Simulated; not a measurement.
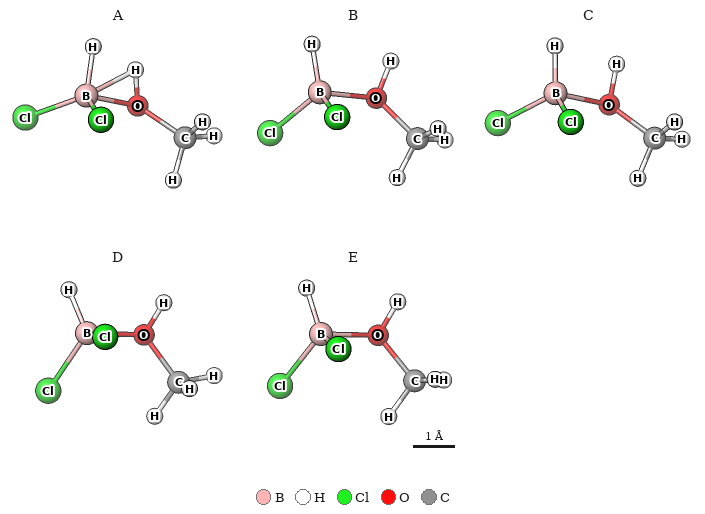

5 geometries from one relaxation of CH₅BCl₂O (started from a transition state, displaced along its imaginary mode), in shuffled order. A ball-and-stick model, seen from a free direction.

All numbers below come from RKS PBE0-D4/def2-TZVP. (force threshold 0.005 eV/Å; at most 200 steps)

**Order the frames from highest to lowest energy.**

A, C, B, E, D. They are steps 0, 2, 4, 6, 15, at +22.7 kcal/mol, +8.18 kcal/mol, +2.48 kcal/mol, +0.60 kcal/mol relative to the last. The atom that moves furthest after the best rigid fit is a Cl atom (0.97 Å). Largest moves by element: Cl 0.97 Å, H 0.78 Å, O 0.41 Å, C 0.19 Å, B 0.11 Å. Near-neighbour distances that change, for instance: B–H 1.552 → 2.102 Å, H–O 0.919 → 0.966 Å, B–Cl 1.776 → 1.810 Å, B–Cl 1.812 → 1.834 Å. Bond angles that change, for instance: B–O–H 69.0° → 106.1°, H–B–O 90.7° → 102.5°, H–O–C 119.6° → 109.9°. Among other motions, groups turn about B–O by about 55°. Over 15 geometry steps the energy falls by 22.7 kcal/mol. The largest force component goes from 3.7 to 0.0018 eV/Å. The run took 57 s on 4 threads of Arm Neoverse V1, on a shared host.
